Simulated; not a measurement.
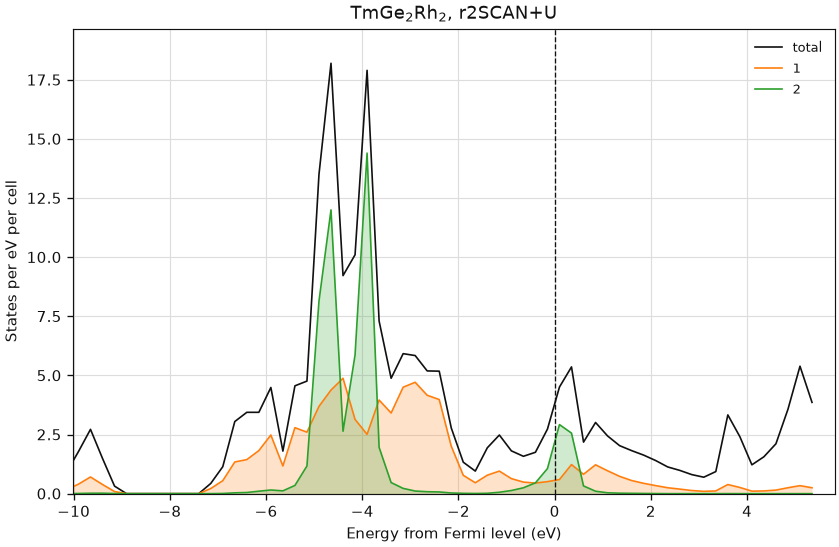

Density of states. Energies are counted from the Fermi level. The partial curves are projected on Löwdin-orthogonalised atomic shells.

Structure: TmGe₂Rh₂, space group P1, 5 atoms in the cell.

DFT with r2SCAN, PAW plane waves, Ueff = 1.3 eV on Rh d; Ueff = 5.76 eV on Tm f, no spin polarisation, 5×5×4 k mesh, Fermi-Dirac smearing of 0.1 eV.

The numbered curves are projections. Which is which? The candidates: Rh 4d, Tm 4f.

1 is Rh 4d; 2 is Tm 4f.

What is the density of states at the Fermi level?

It is a metal. The density of states at the Fermi level isn't well fixed here: it changes fast, and within 0.3 eV it runs from 2.1 to 5.2 per eV and cell.

The open f shell carries no moment in this run, so this isn't likely the ground state. This magnetic state lies 414 meV an atom above the lowest one found. The atoms aren't at rest in this cell (largest force 2.8 eV/Å), so the relaxed material can differ. The cell is at 27 GPa in this functional. Spin-orbit coupling is left out, which matters for Tm.

Time and hardware: the run behind this (5 atoms in its input) took 3.8 min (wall time) on one thread (processor not recorded). The program was a development build.
